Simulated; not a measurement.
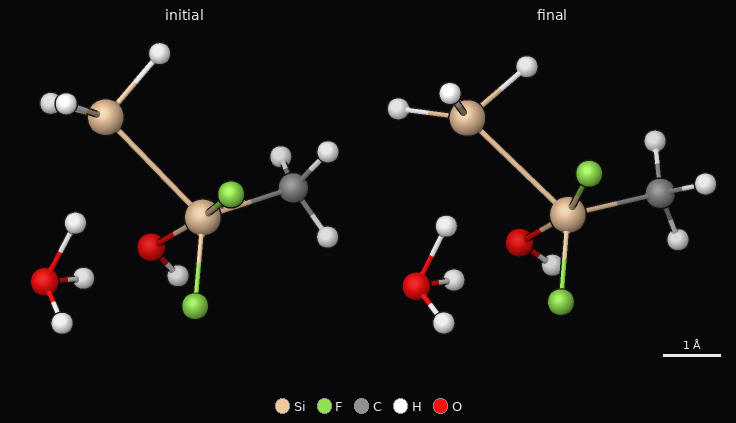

The structure of CH10F2O2Si2 before (left) and after (right) a constrained relaxation, at one scale.

The picture is a ball-and-stick view, seen at a tilt.

The reaction that was planned forms Si1–O7, H6–O9, Si2–H8 and breaks Si1–Si2, H6–O7, H8–O9 (atoms numbered from 1 in input order).

These are results of an electronic-structure code, RKS PBE0-D4/def2-SVP, not measurements.

Input
```yaml
crystal:
  periodic: [false, false, false]
  atoms:
    - {symbol: Si, position_ang: [-0.448400, 0.566300, 0.064700]}
    - {symbol: Si, position_ang: [1.567100, -0.220200, -1.120700]}
    - {symbol: F, position_ang: [-2.002200, 0.149600, -0.321200]}
    - {symbol: F, position_ang: [-0.545300, 1.719800, -1.147800]}
    - {symbol: C, position_ang: [-0.159700, 1.765300, 1.507300]}
    - {symbol: H, position_ang: [-0.722900, -1.930700, 0.059400]}
    - {symbol: O, position_ang: [-0.377100, -0.953400, 1.051400]}
    - {symbol: H, position_ang: [-0.065200, -1.251100, -1.242900]}
    - {symbol: O, position_ang: [-0.795100, -2.224400, -0.969700]}
    - {symbol: H, position_ang: [2.286000, -1.389100, -0.590300]}
    - {symbol: H, position_ang: [2.397100, 0.926900, -0.742600]}
    - {symbol: H, position_ang: [1.673300, -0.255600, -2.588100]}
    - {symbol: H, position_ang: [-1.062900, 1.900700, 2.096600]}
    - {symbol: H, position_ang: [0.136700, 2.739700, 1.136700]}
    - {symbol: H, position_ang: [0.617400, 1.404000, 2.173100]}
    - {symbol: H, position_ang: [-0.815000, -0.964500, 1.901400]}
    - {symbol: H, position_ang: [-1.683800, -1.983500, -1.267200]}
basis:
  gaussian: {orbitals: def2-SVP}
hamiltonian: {xc: pbe0, dispersion: d4}
relax: {f_tol: 0.04, max_steps: 150, escape_saddle: false, constraints: [{distance: [0, 6]}, {distance: [5, 8]}, {distance: [1, 7]}, {distance: [0, 1]}, {distance: [5, 6]}, {distance: [7, 8]}]}
```

Run as
```bash
dft run in.yaml --threads 4 --pin off --events-out ev --progress --plain --max-ram 46080MiB --backend cuda --devices 0, --max-vram 37GiB
```

Q: What changed between the two?

A: The atom that moves furthest after the best rigid fit is H14 (0.62 Å). Largest moves by element: H 0.62 Å, F 0.41 Å, C 0.12 Å, O 0.11 Å, Si 0.11 Å. Some distances before and after: Si1–H8 2.271 → 2.160 Å, Si1–C5 1.898 → 1.870 Å, Si2–H10 1.471 → 1.498 Å, Si2–H12 1.472 → 1.488 Å. Among the angles between lasting bonds that change: Si1–Si2–H11 95.1° → 82.4°, Si2–Si1–F4 85.4° → 76.1°, F3–Si1–F4 87.2° → 94.6°. Among other motions, groups turn about Si1–C5 by about 35°. After 15 accepted moves (16 points after the start) the energy has fallen by 28.8 kJ/mol. Largest force component left free by the constraints: 0.78 eV/Å at the start, 0.0074 eV/Å at the end. The line search rejected the trial step at point 8 of the run, counted from 0. The forces were under the threshold at step 13 (counted from 0), but the run went on from there.

Time and hardware: the PBE0-D4/def2-SVP run behind this (17 atoms in its input) took 22 s (wall time) on one NVIDIA H100 GPU, with 4 threads of AMD EPYC 7R13. The host and GPU were shared with other jobs. The program was a development build.
